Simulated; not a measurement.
**Run report: GaCl2O, single-point calculation**

GaCl2O, multiplicity 2, computed with MP2/def2-SVP, UHF.

The geometry was optimised with PBE0/def2-SVP.

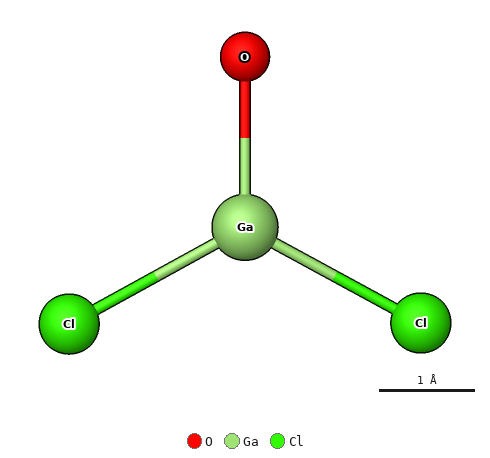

**Figure 1.** The structure (ball-and-stick view, seen on its broad side). Sticks mark near contacts. Bond lengths as drawn: Cl–Ga 2.12 Å and Ga–O 1.80 Å.

The input:
```yaml
crystal:
  periodic: [false, false, false]
  atoms:
    - {symbol: O, position_ang: [0.241667, 1.362472, 0.236402]}
    - {symbol: Ga, position_ang: [0.120198, -0.420778, 0.056892]}
    - {symbol: Cl, position_ang: [1.523697, -1.639535, 1.075654]}
    - {symbol: Cl, position_ang: [-1.420461, -1.213258, -1.164348]}
basis:
  gaussian:
    orbitals: def2-SVP
magnetization:
  spin_polarized: true
  initial_magnetization: 1
correlation:
  method: mp2
  frozen_orbitals: {Cl: 5, Ga: 9, O: 1}
```

Run on 1 thread of Arm Neoverse N1, 24 GiB of memory available, shared host.

Launch command:
```bash
dft run job.yaml --threads 1 --pin off --max-ram 3480MiB --events-out events.jsonl --progress --plain --runs-dir runs
```

The program's output:
```
Functional definition: HF
  name "HF"
  exchange = exact_x
  correlation = 0
761 factors; integrals over basis functions are off by at most 6.3e-4 eV
mean field evaluation 1: about -79353.5423 eV, gradient 3.5e1 eV
mean field evaluation 2: about -79353.5452 eV, gradient 3.5e1 eV
mean field evaluation 4: about -79363.2585 eV, gradient 1.2e1 eV
mean field evaluation 8: about -79364.9211 eV, gradient 2.4e-1 eV
mean field evaluation 16: about -79364.7247 eV, gradient 5.1e0 eV
mean field evaluation 32: about -79362.3519 eV, gradient 8.6e0 eV
mean field -79364.92207951 eV, -2916.6070909458 hartree, gradient 2.8e-6 eV, S^2 0.757839; 4 other end points of the search recorded, 0 dependent functions left out
20 core orbitals not correlated: weight in the atoms' cores, before any rotation towards them, 1.000 or more for the frozen orbitals, at most 0.000 for the correlated occupied ones
reference -79364.92207951 eV, -2916.6070909458 hartree; 17, 16 occupied and 45, 46 virtual orbitals, 761 factors
second order -16.40015189 eV of doubles, -0.00000000 eV of singles
Total energy: -79381.32223140 eV, -2917.2097854112 hartree
```

Summary:

```tsv
quantity	value
outcome	converged
total energy	−2917.209785 hartree
SCF energy	−2916.607091 hartree
MP2 energy	−2917.209785 hartree
correlation energy	−0.602694 hartree
basis functions	82
⟨S²⟩	0.758
SCF solution under orbital rotations	stable
wall time	12 s
peak memory	0.23 GiB
```
